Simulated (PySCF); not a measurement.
**EPR calculation, with input and output: C3H7FGeN**

The run: EPR calculation of C3H7FGeN, multiplicity 2, SMILES C=[C](CF)[GeH][NH2]. Method and program: UKS B3LYP, def2-TZVP-core on Ge, pcH-1 on C F H N, non-relativistic, mean-field spin-orbit, GIAO (PySCF 2.14.0).

It belongs to a series of runs on one base structure; here: H removed from Ge.

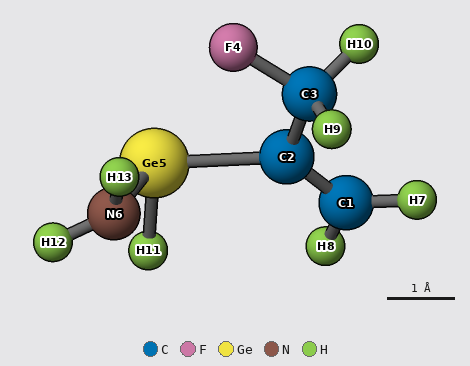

Figure 1. The structure as given in the input (ball-and-stick view, seen at a tilt; atoms are numbered from 1 in the order of the input). Sticks mark near contacts. Bond lengths as drawn: C–C 1.32 to 1.49 Å, C–F 1.39 Å, C–Ge 2.03 Å, C–H 1.08 to 1.10 Å, Ge–H 1.59 Å, Ge–N 1.84 Å and H–N 1.01 Å.

**The input**
```
{"job": {"kind": "epr", "basis": "pcH-1"}, "charge": 0, "multiplicity": 2}
C     -1.261517     0.950044    -1.128996
C     -0.683931     0.099860    -0.303121
C     -1.173116    -0.193003     1.072703
F     -0.464068    -1.270723     1.578285
Ge     0.948327    -0.984903    -0.824683
N      2.188128    -0.291676     0.352431
H     -2.131485     1.534722    -0.859315
H     -0.867816     1.102730    -2.120541
H     -0.991610     0.644101     1.755442
H     -2.231183    -0.476083     1.100702
H      1.453432    -0.210177    -2.116678
H      3.164640    -0.433752     0.139595
H      2.045812    -0.470654     1.336449
```

The first line tells a small driver script what to run in PySCF; the rest is the geometry in Å.

Hardware: 1 CPU thread, shared host.

Launch command:
```bash
OMP_NUM_THREADS=1 python <driver script> task.json out
```

**What the program printed**
```
UKS, coarse grid
  cycle   1  E = -2350.00702031  |g| = 1.39e+00
  cycle   2  E = -2349.75145188  |g| = 1.20e+00
  cycle   3  E = -2350.03775895  |g| = 5.59e-01
  cycle   4  E = -2350.14386895  |g| = 1.67e-01
  cycle   5  E = -2350.15363984  |g| = 4.46e-02
  cycle   6  E = -2350.15450888  |g| = 1.03e-02
  cycle   7  E = -2350.15453758  |g| = 3.40e-03
  cycle   8  E = -2350.15454280  |g| = 1.04e-03
  cycle   9  E = -2350.15454260  |g| = 5.67e-04
UKS, final grid
  cycle   1  E = -2350.15459248  |g| = 8.93e-04
  cycle   2  E = -2350.15459154  |g| = 1.68e-03
  cycle   3  E = -2350.15459286  |g| = 1.50e-04
  cycle   4  E = -2350.15459287  |g| = 3.33e-05
  cycle   5  E = -2350.15459287  |g| = 1.73e-05
E = -2350.15459287 Eh   <S^2> = 0.7535 (exact 0.7500)
g shifts (ppm)      1          2          3
  rmc          -182       -182       -182
  gc              2          1          6
  oz_so         140       2806       3873
  total         -40       2626       3697
hyperfine (MHz)  atom isotope    a_iso     a_fc   dipolar eigenvalues
    0   13C      10.72      10.75     -3.38     -2.43      5.81
    1   13C      56.43      56.38     -9.71     -7.98     17.69
    2   13C      -2.41      -2.41     -0.69     -0.21      0.90
    3   19F      -0.94      -1.05    -13.70    -12.54     26.24
    4  73Ge    -245.35    -247.83    -48.89     24.12     24.77
    5   14N       5.09       4.78    -12.93    -12.80     25.73
    6    1H      21.43      21.43     -2.23     -1.10      3.33
    7    1H      10.86      10.87     -3.04      0.17      2.87
    8    1H       1.22       1.21     -1.24     -1.00      2.23
    9    1H       0.82       0.82     -1.24     -0.95      2.19
   10    1H     189.12     189.09     -3.86     -1.12      4.98
   11    1H     -15.93     -16.12    -14.83     -3.75     18.58
   12    1H     -14.00     -14.17    -14.96     -4.01     18.97
```

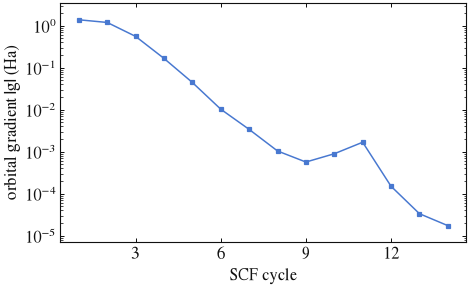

Figure 2. Convergence of the self-consistent field: orbital gradient |g| against the SCF cycle. All cycles printed in the log are drawn one after another.

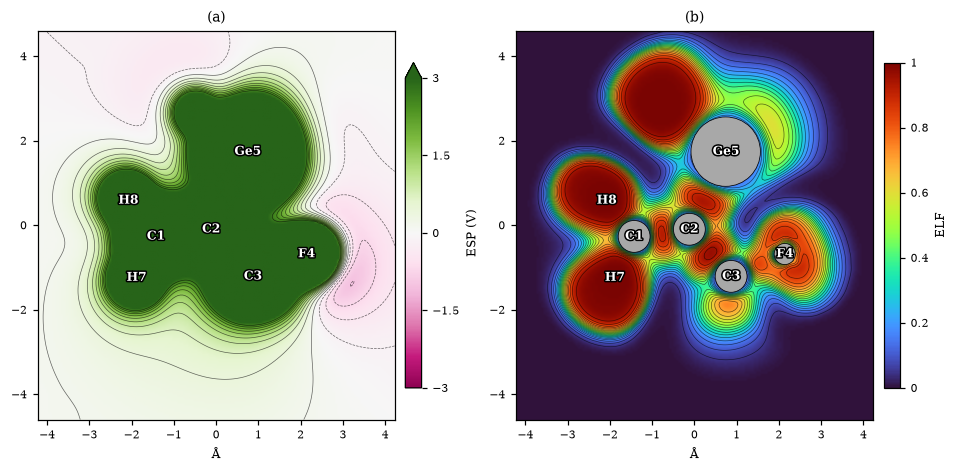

Figure 3. (a) electrostatic potential; (b) electron localisation function on the plane of atoms C3, C2 and Ge5. Grey discs, where drawn, cover atomic cores. The section cuts through C, F, Ge and H sites. C–C (1.32 Å): the ELF peaks at about 0.90 between the atoms; a double or triple bond. C–F (1.39 Å): the ELF peaks at about 0.85 between the atoms, which marks a shared but strongly polarised pair. C–Ge (2.03 Å): the ELF peaks at about 0.95 in the valence shell of C, 0.7 Å from its nucleus, and is about 0.75 at the midpoint. C–C (1.49 Å): the ELF peaks at about 0.95 between the atoms, which marks a covalent bond. C–H (1.08 Å): the ELF climbs to about 1 towards the hydrogen, as it does in any bond to H (a covalent bond by its length).

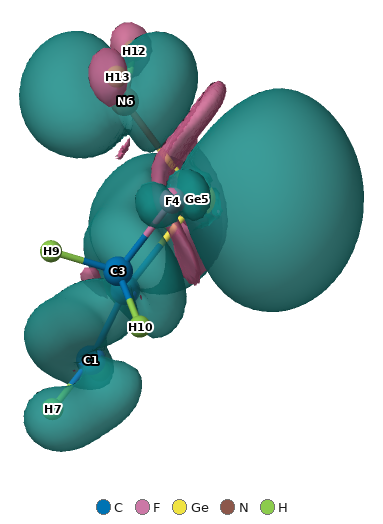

Figure 4. Isosurfaces of the spin density at +0.004 (teal) and −0.004 e/Å³ (pink), seen at an oblique angle. The unpaired spin (1 electron) lies mostly on Ge5 (about 0.6), N6 (about 0.2) and H11 (about 0.1), in electrons by Hirshfeld's partition.

**Results in brief**

- outcome: converged
- total energy: −2350.154593 hartree
- ⟨S²⟩: 0.753
- isotropic g: 2.0044
- wall time: 2.4 min
- peak memory: 1.1 GiB

Hardware used: one thread of Arm Neoverse V2. The machine was shared with other jobs.
